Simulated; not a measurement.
# H-type MoSe2 bilayer (3R stacking) in a perpendicular field

Wanted: the out-of-plane response of the H-type MoSe2 bilayer (3R stacking). A positive field points along +c.

Main program and level: unnamed code; plane-wave DFT, PBE-D4, built-in PAW, in the first sound run; inputs show where later runs differ.

### 1. The starting structure

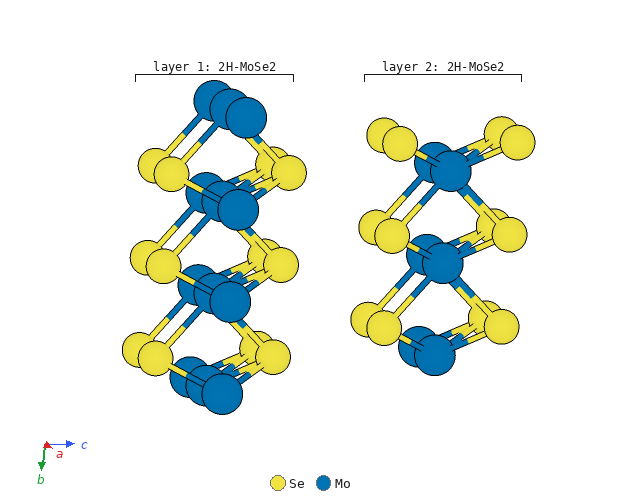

The cell as given, from the side, with the c axis across the page (selenium yellow, molybdenum blue). 2×3×1 cells are drawn. Bonds to atoms that aren't drawn are left out. Some periodic images of atoms are drawn too.

The cell holds 6 atoms: 4 Se and 2 Mo. Its edges and angles: a = 3.320 Å, b = 3.320 Å, c = 51.362 Å, α = 90.0°, β = 90.0°, γ = 120.0°. Regions: layer 1: 2H-MoSe2, 3 atoms (2 Se and 1 Mo); layer 2: 2H-MoSe2, 3 atoms (2 Se and 1 Mo). Vacuum lies along c.

Structure file:

```cif
data_structure
_symmetry_space_group_name_H-M 'P 1'
_symmetry_Int_Tables_number 1
_cell_length_a 3.3200
_cell_length_b 3.3200
_cell_length_c 51.3621
_cell_angle_alpha 90.000
_cell_angle_beta 90.000
_cell_angle_gamma 120.000
_cell_volume 490.29
loop_
_atom_site_label
_atom_site_type_symbol
_atom_site_fract_x
_atom_site_fract_y
_atom_site_fract_z
_atom_site_occupancy
Se1 Se 0.33333 0.66667 0.40107 1
Mo2 Mo 0.00000 0.00000 0.43545 1
Se3 Se 0.33333 0.66667 0.46982 1
Se4 Se 0.66667 0.33333 0.53018 1
Mo5 Mo 0.33333 0.66667 0.56455 1
Se6 Se 0.66667 0.33333 0.59893 1
```

### 2. Relaxation

The starting cell is a guess, so the in-plane lattice and the atoms are relaxed first, with the slab cut off from its images along the normal.

input.yaml

```yaml
crystal:
  lattice:
    - [3.32, 0.0, 0.0]
    - [-1.66, 2.8752043406, 0.0]
    - [0.0, 0.0, 51.362127347]
  atoms:
    - { symbol: Se, position: [0.3333333333, 0.6666666667, 0.4010737301] }
    - { symbol: Mo, position: [0.0, 0.0, 0.4354479262] }
    - { symbol: Se, position: [0.3333333333, 0.6666666667, 0.4698221222] }
    - { symbol: Se, position: [0.6666666667, 0.3333333333, 0.5301778778] }
    - { symbol: Mo, position: [0.3333333333, 0.6666666667, 0.5645520738] }
    - { symbol: Se, position: [0.6666666667, 0.3333333333, 0.5989262699] }
  periodic: [true, true, false]
kpoints:
  mp_grid: { grid: [12, 12, 1] }
hamiltonian:
  xc: pbe
  dispersion: d4
scf:
  occupations: { method: fermi_dirac, width: 0.05 }
  convergence: { dr2_threshold: 1.0e-09 }
relax:
  f_tol: 0.004
  max_steps: 90
  cell: {}
output:
  write_potential: true
  write_density: true
  volumetric_format: npy
```

The run is started by

```console
$ dft run input.yaml --threads 4 --pin off --max-ram 6144MiB --backend cpu --events-out ev --progress --plain --runs-dir out
```

Numbers of over 12 decimals in the logs are rounded to 6 here.

The log of the run:

```text
Warning: relax.cell: scf.convergence.dr2_threshold = 1e-9 eV is looser than the 1.4759734435e-10 eV advised for a relaxation that steers and ends on the stress (1e-10 eV for each atom of the cell: 6, times the square of relax.cell.stress_2d_tol = 0.05 N/m over 20.2 Å (the atoms' height at the walk's start and 5 Å past either face), 2.480e-2 GPa, over a crystal's default 0.05). What an SCF threshold leaves in a stress goes as its square root, and in the free energy as the threshold itself, and one threshold admits the most on a small cell: [figures from the program's tests cut] Set scf.convergence.dr2_threshold to 1.4759734435e-10 eV or tighter. [rest of the remark cut]
Engine: dft, x86_64-unknown-linux-gnu
Pseudopotentials: kind: paw
Pseudopotential: Se, paw, valence charge 16, recommended cutoff 420 eV (normal), Se.paw
Pseudopotential: Mo, paw, valence charge 14, recommended cutoff 420 eV (normal), Mo.paw
Functional definition: PBE
  parameter kappa = 0.804
  parameter beta = 0.066725
  exchange = pbe_x(kappa = kappa, mu = beta*pi^2/3)
  correlation = pbe_c(beta = beta)
Crystal: 6 atoms, lattice volume = 490.286 Å³
Basis set: ecut = 420 eV, 9735 PW (Γ), exchange–correlation on 48×48×720 points (8 copies of the dense FFT grid, shifted against one another)
Bands: 56, of which v1, the nominal top of the filled ones, is band 46 counted from 1 (45 counted from 0)
Symmetry: 6 space group operations
Space group: P3m1 (ITA 156), of the structure as read, at distance tolerance 7.9e-5 Å
k-points: 19 of 144 (time reversal used)
Non-local potential: Se, projectors of the file, l = 0: 2, l = 1: 2, l = 2: 3, l = 3: 1
Non-local potential: Mo, projectors of the file, l = 0: 3, l = 1: 2, l = 2: 2, l = 3: 1
PAW form: soft (Blöchl's): semilocal exchange-correlation on the pseudo side does not see the compensation charge
PAW one-centre angular grid: Se, 590 points (default); XC on 64 Gauss nodes
PAW one-centre angular grid: Mo, 590 points (default); XC on 64 Gauss nodes
Initial density: superposition of atomic densities (neutral atoms: chi_scale 0, normalization atom), corrected by the library's trained network
Initial wavefunctions: pseudopotential atomic-orbital guess
Functional: x = pbe(κ = 0.804, μ = 0.219515), c = pbe(β = 0.066725)
SCF iter   1: F=—  HF=-31794.567973 eV  |F-HF|=—  |Δ(HF+E_count)|=         —  Δρ=3.02e-3  dr2=1.79e-1  ethr=1.77e-3  ⟨swp⟩=14.9  Hψ=5995  notcnv=0
preconditioner: auto → Resta (q_TF=auto, 2.064 Å⁻¹)  ε∞=2.6  [insulator: Δε(μ)=1.100 eV  Ē_g=7.990 eV  σ=0.050 eV  W_gap=1.00  n_scr=32 (ndim 8)  ℏωp=10.1 eV  f_vac=0.732  D(μ)=0.00/eV (n_scr^D=0)  ε∞_Penn≈2.6  vacuum switching on, ρ_ref=4.6e-3 e/Å³]
SCF iter   2: F=—  HF=-31794.605625 eV  |F-HF|=—  |Δ(HF+E_count)|=   3.77e-2  Δρ=3.63e-3  dr2=5.41e-1  ethr=1.94e-4  ⟨swp⟩=3.9  Hψ=2353  notcnv=0  defer=38  recentre
SCF iter   3: F=—  HF=-31794.563373 eV  |F-HF|=—  |Δ(HF+E_count)|=   4.23e-2  Δρ=1.65e-3  dr2=1.57e-2  ethr=1.94e-4  ⟨swp⟩=3.1  Hψ=1672  notcnv=0  defer=38
SCF iter   4: F=—  HF=-31794.568673 eV  |F-HF|=—  |Δ(HF+E_count)|=   5.30e-3  Δρ=4.18e-4  dr2=3.55e-3  ethr=1.70e-5  ⟨swp⟩=3.1  Hψ=1649  notcnv=0  defer=38
SCF iter   5: F=—  HF=-31794.568635 eV  |F-HF|=—  |Δ(HF+E_count)|=   3.83e-5  Δρ=2.37e-4  dr2=6.24e-4  ethr=3.86e-6  ⟨swp⟩=2.9  Hψ=1466  notcnv=0  defer=38
SCF iter   6: F=—  HF=-31794.568557 eV  |F-HF|=—  |Δ(HF+E_count)|=   7.81e-5  Δρ=9.92e-5  dr2=4.16e-5  ethr=6.78e-7  ⟨swp⟩=2.8  Hψ=1470  notcnv=0  defer=38
SCF iter   7: F=—  HF=-31794.568554 eV  |F-HF|=—  |Δ(HF+E_count)|=   2.93e-6  Δρ=2.62e-5  dr2=1.76e-5  ethr=4.52e-8  ⟨swp⟩=3.2  Hψ=2149  notcnv=0  defer=38
SCF iter   8: F=—  HF=-31794.568549 eV  |F-HF|=—  |Δ(HF+E_count)|=   4.82e-6  Δρ=2.24e-5  dr2=1.56e-5  ethr=1.92e-8  ⟨swp⟩=3.0  Hψ=1501  notcnv=0  defer=38
SCF iter   9: F=—  HF=-31794.568545 eV  |F-HF|=—  |Δ(HF+E_count)|=   4.10e-6  Δρ=9.44e-6  dr2=6.05e-7  ethr=1.69e-8  ⟨swp⟩=2.2  Hψ=1325  notcnv=0  defer=38
SCF iter  10: F=—  HF=-31794.568417 eV  |F-HF|=—  |Δ(HF+E_count)|=   1.28e-4  Δρ=5.58e-6  dr2=6.98e-7  ethr=6.58e-10  ⟨swp⟩=3.3  Hψ=1747  notcnv=0  defer=38
SCF iter  11: F=—  HF=-31794.568417 eV  |F-HF|=—  |Δ(HF+E_count)|=   9.71e-9  Δρ=1.40e-6  dr2=2.48e-8  ethr=6.58e-10  ⟨swp⟩=2.5  Hψ=1287  notcnv=0  defer=38
SCF iter  12: F=—  HF=-31794.568417 eV  |F-HF|=—  |Δ(HF+E_count)|=   3.54e-8  Δρ=4.70e-7  dr2=1.92e-9  ethr=2.70e-11  ⟨swp⟩=3.3  Hψ=2027  notcnv=0  defer=38
SCF iter  13: F=—  HF=-31794.568417 eV  |F-HF|=—  |Δ(HF+E_count)|=   1.11e-8  Δρ=2.23e-7  dr2=2.33e-9  ethr=1.09e-12  ⟨swp⟩=11.9  Hψ=7453  notcnv=0
SCF iter  14: F=-31794.568417 eV  HF=-31794.568417 eV  |F-HF|=6.95e-10  |Δ(HF+E_count)|=   1.07e-9  Δρ=1.12e-7  dr2=4.43e-10  ethr=1.09e-12  ⟨swp⟩=8.1  Hψ=6286  notcnv=0
SCF 1 converged in 14 iterations: F = -31794.568417 eV  dr2 = 4.43e-10
  greatest PAW one-centre occupation: 1.000 electrons in one spin orbital (limit 2), on the Se atom at site 3 (counted from 0), in its partial waves of l = 2
relax step   1: F+E_penalty+E_count = -31794.56841680 eV  Δ(F+E_penalty+E_count) = +0.000e0 eV  max|allowed force component| = 1.384e0 eV/Å  Δτ_max = 0.0000 Å  P = +0.947 N/m  Ω = 490.286 Å³  fix = [c, alpha, beta]  reactions: c +0.000 N/m  (14 SCF iters, accepted)
Crystal: 6 atoms, lattice volume = 505.536 Å³
Basis set: ecut = 420 eV, 9975 PW (Γ), exchange–correlation on 48×48×720 points (8 copies of the dense FFT grid, shifted against one another)
Initial density: handed on by an earlier stage of this run
Initial wavefunctions: those handed on with the density
iter 1 solved again at ethr=3.37e-4 eV; its pass at ethr=3.10e-3 eV (dr2=3.10e-1 eV) is discarded
SCF iter   1: F=—  HF=-31794.693922 eV  |F-HF|=—  |Δ(HF+E_count)|=         —  Δρ=6.95e-3  dr2=3.16e-1  ethr=3.37e-4  ⟨swp⟩=2.8  Hψ=6775  notcnv=0
preconditioner: auto → Resta (q_TF=auto, 2.054 Å⁻¹)  ε∞=2.4  [insulator: Δε(μ)=0.583 eV  Ē_g=8.384 eV  σ=0.050 eV  W_gap=0.99  n_scr=32 (ndim 8)  ℏωp=9.9 eV  f_vac=0.742  D(μ)=0.00/eV (n_scr^D=0)  ε∞_Penn≈2.4  vacuum switching on, ρ_ref=5.1e-3 e/Å³]
SCF iter   2: F=—  HF=-31794.675605 eV  |F-HF|=—  |Δ(HF+E_count)|=   1.83e-2  Δρ=4.91e-3  dr2=2.77e-1  ethr=3.37e-4  ⟨swp⟩=3.5  Hψ=2008  notcnv=0
SCF iter   3: F=—  HF=-31794.642184 eV  |F-HF|=—  |Δ(HF+E_count)|=   3.34e-2  Δρ=2.41e-3  dr2=3.14e-2  ethr=3.01e-4  ⟨swp⟩=3.0  Hψ=1820  notcnv=0  defer=28
SCF iter   4: F=—  HF=-31794.637962 eV  |F-HF|=—  |Δ(HF+E_count)|=   4.22e-3  Δρ=6.75e-4  dr2=1.78e-3  ethr=3.41e-5  ⟨swp⟩=3.0  Hψ=1775  notcnv=0  defer=36
[...]
SCF iter   8: F=—  HF=-31794.879984 eV  |F-HF|=—  |Δ(HF+E_count)|=   1.23e-5  Δρ=2.43e-5  dr2=6.80e-6  ethr=1.79e-7  ⟨swp⟩=2.5  Hψ=1320  notcnv=0  defer=26
SCF iter   9: F=—  HF=-31794.879815 eV  |F-HF|=—  |Δ(HF+E_count)|=   1.69e-4  Δρ=7.54e-6  dr2=9.64e-7  ethr=7.39e-9  ⟨swp⟩=3.5  Hψ=1876  notcnv=0  defer=27
SCF iter  10: F=—  HF=-31794.879815 eV  |F-HF|=—  |Δ(HF+E_count)|=   1.68e-7  Δρ=5.17e-6  dr2=3.56e-7  ethr=1.05e-9  ⟨swp⟩=3.3  Hψ=1642  notcnv=0  defer=27
SCF iter  11: F=—  HF=-31794.879815 eV  |F-HF|=—  |Δ(HF+E_count)|=   1.21e-8  Δρ=2.64e-6  dr2=8.81e-8  ethr=3.87e-10  ⟨swp⟩=2.9  Hψ=1585  notcnv=0  defer=26
SCF iter  12: F=—  HF=-31794.879815 eV  |F-HF|=—  |Δ(HF+E_count)|=   1.25e-8  Δρ=1.16e-6  dr2=1.42e-8  ethr=9.58e-11  ⟨swp⟩=2.5  Hψ=1540  notcnv=0  defer=26
SCF iter  13: F=—  HF=-31794.879815 eV  |F-HF|=—  |Δ(HF+E_count)|=   9.28e-9  Δρ=4.49e-7  dr2=3.84e-9  ethr=1.54e-11  ⟨swp⟩=3.0  Hψ=1668  notcnv=0  defer=26
SCF iter  14: F=-31794.879815 eV  HF=-31794.879815 eV  |F-HF|=5.78e-10  |Δ(HF+E_count)|=   1.40e-9  Δρ=1.57e-7  dr2=2.77e-10  ethr=1.09e-12  ⟨swp⟩=9.2  Hψ=7713  notcnv=0
SCF 3 converged in 14 iterations: F = -31794.879815 eV  dr2 = 2.77e-10
relax step   3: F+E_penalty+E_count = -31794.87981524 eV  Δ(F+E_penalty+E_count) = -2.419e-1 eV  max|allowed force component| = 1.701e-1 eV/Å  Δτ_max = 0.1934 Å  P = -5.051 N/m  Ω = 496.208 Å³  energy of the carried Pulay correction = -1.793e-4 eV  fix = [c, alpha, beta]  reactions: c -0.000 N/m  (14 SCF iters, accepted)
[...]
relax step   4: F+E_penalty+E_count = -31794.88001961 eV  Δ(F+E_penalty+E_count) = -2.044e-4 eV  max|allowed force component| = 1.264e-1 eV/Å  Δτ_max = 0.1192 Å  P = -0.476 N/m  Ω = 482.079 Å³  energy of the carried Pulay correction = +2.521e-4 eV  fix = [c, alpha, beta]  (13 SCF iters, rejected (line search))
[...]
relax step   5: F+E_penalty+E_count = -31794.89127581 eV  Δ(F+E_penalty+E_count) = -1.146e-2 eV  max|allowed force component| = 3.641e-2 eV/Å  Δτ_max = 0.0108 Å  P = -0.665 N/m  Ω = 482.199 Å³  energy of the carried Pulay correction = +2.484e-4 eV  fix = [c, alpha, beta]  reactions: c -0.000 N/m  (13 SCF iters, accepted)
[...]
relax step   6: F+E_penalty+E_count = -31794.89262787 eV  Δ(F+E_penalty+E_count) = -1.352e-3 eV  max|allowed force component| = 2.632e-2 eV/Å  Δτ_max = 0.0153 Å  P = -0.136 N/m  Ω = 479.848 Å³  energy of the carried Pulay correction = +3.214e-4 eV  fix = [c, alpha, beta]  reactions: c -0.000 N/m  (11 SCF iters, accepted)
[...]
relax step   7: F+E_penalty+E_count = -31794.89271895 eV  Δ(F+E_penalty+E_count) = -9.109e-5 eV  max|allowed force component| = 2.311e-3 eV/Å  Δτ_max = 0.0080 Å  P = +0.020 N/m  Ω = 479.536 Å³  energy of the carried Pulay correction = +3.311e-4 eV  fix = [c, alpha, beta]  reactions: c +0.000 N/m  (10 SCF iters, accepted)
Initial wavefunctions: pseudopotential atomic-orbital guess (no wavefunctions were taken with the density)
iter 1 solved again at ethr=2.16e-7 eV; its pass at ethr=3.10e-3 eV (dr2=1.99e-4 eV) is discarded
SCF iter   1: F=—  HF=-31794.892508 eV  |F-HF|=—  |Δ(HF+E_count)|=         —  Δρ=1.48e-5  dr2=1.56e-7  ethr=2.16e-7  ⟨swp⟩=6.5  Hψ=10779  notcnv=0
SCF iter   2: F=—  HF=-31794.892356 eV  |F-HF|=—  |Δ(HF+E_count)|=   1.52e-4  Δρ=7.67e-6  dr2=4.42e-8  ethr=1.69e-10  ⟨swp⟩=5.5  Hψ=3478  notcnv=0
SCF iter   3: F=—  HF=-31794.892356 eV  |F-HF|=—  |Δ(HF+E_count)|=   4.08e-8  Δρ=1.98e-6  dr2=4.88e-8  ethr=4.80e-11  ⟨swp⟩=2.9  Hψ=2101  notcnv=0
SCF iter   4: F=—  HF=-31794.892356 eV  |F-HF|=—  |Δ(HF+E_count)|=  4.07e-10  Δρ=1.26e-6  dr2=3.15e-8  ethr=4.80e-11  ⟨swp⟩=3.0  Hψ=1500  notcnv=0
SCF iter   5: F=—  HF=-31794.892356 eV  |F-HF|=—  |Δ(HF+E_count)|=  9.68e-10  Δρ=6.19e-7  dr2=4.85e-9  ethr=3.42e-11  ⟨swp⟩=2.0  Hψ=1410  notcnv=0
SCF iter   6: F=-31794.892356 eV  HF=-31794.892356 eV  |F-HF|=1.75e-10  |Δ(HF+E_count)|=  1.31e-10  Δρ=1.82e-7  dr2=4.34e-10  ethr=1.09e-12  ⟨swp⟩=14.9  Hψ=8899  notcnv=0
SCF 8 converged in 6 iterations: F = -31794.892356 eV  dr2 = 4.34e-10
relax step   8: F+E_penalty+E_count = -31794.89235584 eV  Δ(F+E_penalty+E_count) = +3.631e-4 eV  max|allowed force component| = 2.360e-3 eV/Å  Δτ_max = 0.0000 Å  P = +0.023 N/m  Ω = 479.536 Å³  fix = [c, alpha, beta]  reactions: c +0.000 N/m  stress off target by 2.32e-2 N/m on what of the cell is left free  SCF on the basis re-selected at this cell (its energy is not comparable with the rows above)  (6 SCF iters)
basis re-selected at this cell: Δ(F+E_penalty+E_count) = +3.631e-4 eV, ΔP = +0.004 N/m vs the last step (what re-selecting the basis moved, of the pressure what is left beyond the Pulay correction that the steps carried, after the strain that the cell walked since its last selection, with what the two solves' SCF thresholds leave and, on support functions, any second-order correction that the steps lacked; it is no m [...]
SCF converged after 6 iterations
Free energy (F): -31794.892356 eV
Harris-Foulkes:  -31794.892356 eV  (|F-HF|=1.75e-10)
Internal energy: -31794.892355 eV  (E = F + TS)
E sigma→0 (E₀):  -31794.892355 eV
Entropy (-TS):   -0.000001 eV (-0.000 meV/atom)
Fermi energy:    -4.500063 eV
--- Per-component energies (eV) ---
  E_band       = -3223.193183
  E_kinetic    = 1359.701019
  E_local      = -732505.192631  (includes V_loc(G=0)·N_el)
  E_nonlocal   = -2095.838697
  E_hartree    = 365142.422773
  E_xc         = -786.004730
  E_vxc        = -853.743692  (∫ρ·V_xc dr)
  E_paw        = -14048.291852  (= ΣΔE_a)
  E_vpaw       = 587.037745  (= ΣTr[D̂ρ^β])
  E_aug_tail   = -0.002276  (compensation charges beyond the density's cutoff)
  E_ewald      = 351140.833678
  E_disp       = -2.519639  (pairwise vdW)
  E_smearing   = -0.000001  (= −TS)
  E_closure    = 0.000000  (closes the sum)
  Σ components = -31794.892356   (vs F -31794.892356, Δ=0.00e0)
--- Forces (eV/Å), atoms counted from 1 ---
  atom   1  Se     0.00000000    -0.00000000     0.00031755
  atom   2  Mo     0.00000000     0.00000000    -0.00042325
  atom   3  Se     0.00000000    -0.00000000     0.00210834
  atom   4  Se     0.00000000    -0.00000000    -0.00235891
  atom   5  Mo    -0.00000000     0.00000000     0.00054980
  atom   6  Se     0.00000000    -0.00000000    -0.00018859
  max |Σ_I F_I| component: 4.94e-6 eV/Å
--- 2D stress c σ (N/m, compression-positive) ---
        0.023154       0.000000       0.000000
        0.000000       0.023154       0.000000
        0.000000       0.000000       0.000000
  P = ½ c Tr σ = 0.0232 N/m
--- Band table (eV; the first three rows and the last of 19) ---
  k-point 0: bands = [... 42 lower, -6.3733, -6.3733, -5.8008, -5.0313, -2.4446, -2.4446, -2.3422, -2.3422, ... 6 higher]
  k-point 1: bands = [... 42 lower, -6.3866, -6.1384, -5.7955, -5.1403, -2.6836, -2.6256, -2.5760, -2.4705, ... 6 higher]
  k-point 2: bands = [... 42 lower, -6.5223, -6.1437, -5.8839, -5.5416, -3.2997, -3.0779, -2.9451, -2.7366, ... 6 higher]
  k-point 18: bands = [... 42 lower, -7.5351, -7.3958, -5.3238, -5.2507, -3.7703, -3.7138, -2.8174, -2.8142, ... 6 higher]
  the weakly bound empty levels are not read free of the cell's end (no_gap_told)
--- Relaxed structure (7 steps of the walk, 6 accepted, 1 SCFs on fresh bases) ---
  F+E_penalty+E_count = -31794.89235584 eV   max|allowed force component| = 2.360e-3 eV/Å   (the final SCF, on the basis selected at the relaxed cell)
  cell:  # Å, volume = 479.5359 Å³
    - [3.283400, -1.3544867673798685e-18, 0]
    - [-1.641700, 2.843507, 0]
    - [0, 0, 51.362127347]
  atoms:
    - { symbol: Se, position: [0.333333, 0.666667, 0.405245] }
    - { symbol: Mo, position: [-1.7139046521276926e-17, -2.467162276908891e-17, 0.437832] }
    - { symbol: Se, position: [0.333333, 0.666667, 0.470365] }
    - { symbol: Se, position: [0.666667, 0.333333, 0.529621] }
    - { symbol: Mo, position: [0.333333, 0.666667, 0.562187] }
    - { symbol: Se, position: [0.666667, 0.333333, 0.594750] }
```

Run time: 67 s. Hardware: 4 threads of Intel Xeon Platinum 8559C (Emerald Rapids), shared host; peak memory 1.4 GiB.

Step by step:

```csv
step,energy less that of the first step (eV),largest force component (eV/Å),volume (Å³)
1,0.0000,1.3841,490.29
2,-0.0695,1.2736,505.54
3,-0.3114,0.1701,496.21
4,-0.3116,0.1264,482.08
5,-0.3229,0.0364,482.20
6,-0.3242,0.0263,479.85
7,-0.3243,0.0023,479.54
8*,-0.3239,0.0024,479.54
```

Relaxation steps marked * repeat the geometry before them on a plane-wave basis chosen anew for their cell, so energy and pressure can jump there. Relaxation step 4 was tried and not accepted.

Forces are held to the 6 operations that the run works with; a distortion that breaks them can't arise in this run.

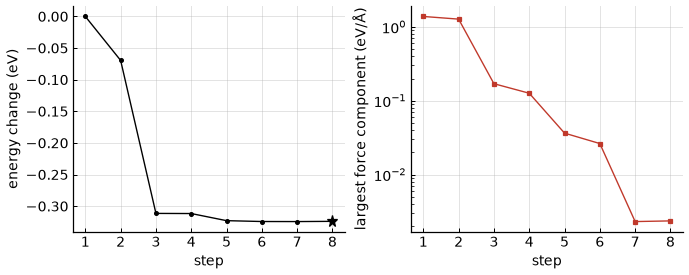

Energy and largest force along the relaxation. Stars mark steps on a basis chosen anew.

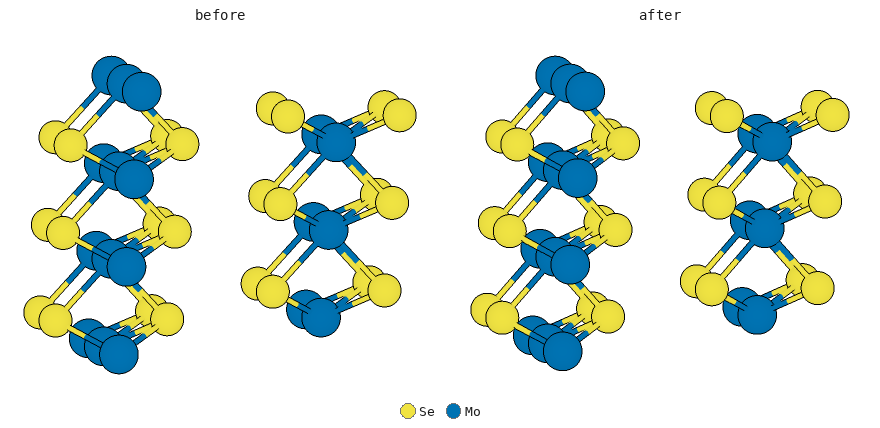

The structure before and after the relaxation, drawn at the same scale. Bonds to atoms that aren't drawn are left out.

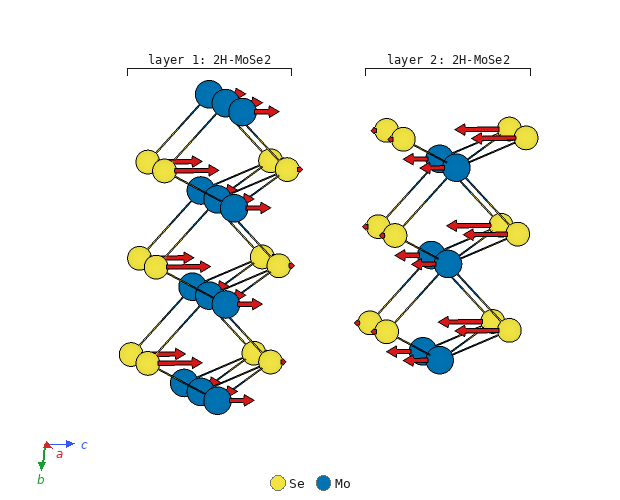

Displacements in the relaxation, exaggerated, measured against the changing cell; the longest in the cell stands for 0.21 Å. Bonds to atoms that aren't drawn are left out. 2×3×1 cells are drawn. Some periodic images of atoms are drawn too.

```csv
cell as run,before,after,change
a (Å),3.320,3.283,-1.1 %
b (Å),3.320,3.283,-1.1 %
```

The atoms that moved most (Å, along periodic axes as changes of fractional coordinates times the final cell, across vacuum about the mean position):

```csv
atom,dx,dy,dz,length
Se6,0.000,0.000,-0.214,0.214
Se1,0.000,0.000,0.214,0.214
Mo2,0.000,0.000,0.122,0.122
Mo5,0.000,0.000,-0.121,0.121
Se4,0.000,0.000,-0.029,0.029
Se3,0.000,0.000,0.028,0.028
```

Final coordinates:

```xyz
6
Lattice="3.2834 0.0000 0.0000 -1.6417 2.8435 0.0000 0.0000 0.0000 51.3621" Properties=species:S:1:pos:R:3
Se    0.0000    1.8957   20.8142
Mo    0.0000    0.0000   22.4880
Se    0.0000    1.8957   24.1590
Se    1.6417    0.9478   27.2025
Mo    0.0000    1.8957   28.8751
Se    1.6417    0.9478   30.5476
```

The lattice constant a goes from 3.320 to 3.283 Å.

[end of part 1 of 3]

[Logs are printed without paths, hosts, clocks, repeated set-up lines and the standing remarks that a program may print on its own settings, such as how far it seeks lower states.]

[Hosts, paths, dates, database ids (printed as entryN), source tags and the programs' standing remarks are cut or masked in the printed files.]

[Maps of the electrostatic potential energy from the program leave out the sawtooth potential of an applied field or a dipole correction, so their vacuum need not be flat; planar profiles and work functions include it.]
